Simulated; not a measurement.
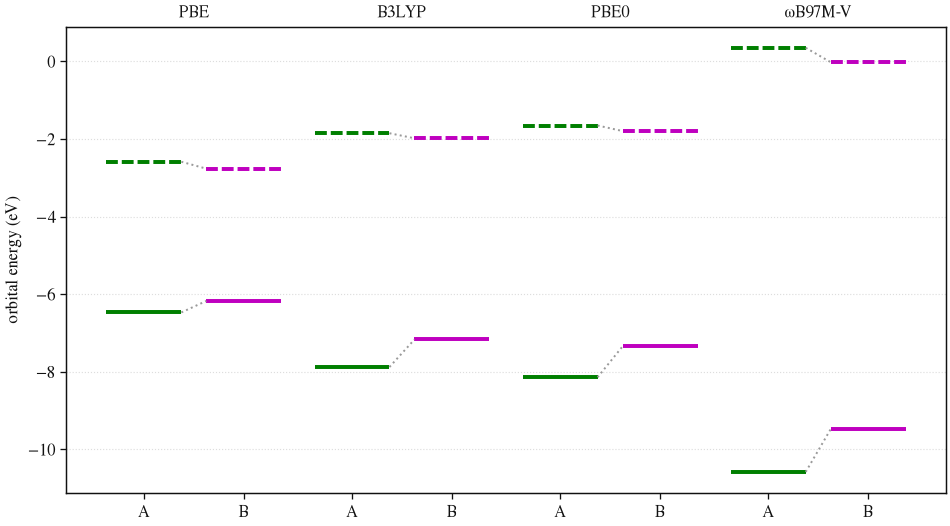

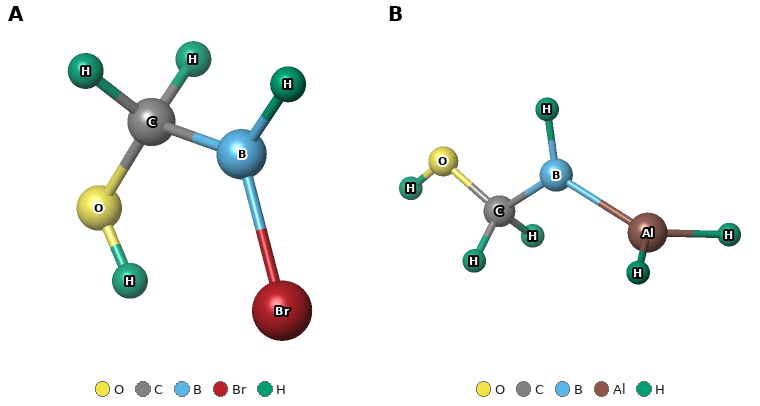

One change: A, CH₄BBrO (SMILES OCBBr), becomes B, CH₆AlBO (SMILES OC[BH][AlH2]). Br on B is replaced by AlH₂. HOMO (solid) and LUMO (dashed) computed in def2-TZVPP at PBE0-D4/def2-TZVP geometries, both minima by their frequencies, gas phase. Empty levels above zero depend strongly on the basis.

What does the change do to HOMO and LUMO?

PBE: the HOMO rises by 0.30 eV, the LUMO falls by 0.18 eV, and the separation goes from 3.88 to 3.41 eV. B3LYP: the HOMO rises by 0.71 eV, the LUMO falls by 0.13 eV, and the separation goes from 6.03 to 5.19 eV. PBE0: the HOMO rises by 0.80 eV, the LUMO falls by 0.14 eV, and the separation goes from 6.49 to 5.55 eV. ωB97M-V: the HOMO rises by 1.10 eV, the LUMO falls by 0.37 eV, and the separation goes from 10.93 to 9.46 eV.

Do the functionals agree on the effect?

They agree on the direction for both levels; the HOMO shift lies between 0.30 and 1.10 eV and the LUMO shift between −0.37 and −0.13 eV, while the separations themselves differ by up to 7.0 eV between functionals.

Caveats: one conformer of each flexible molecule.
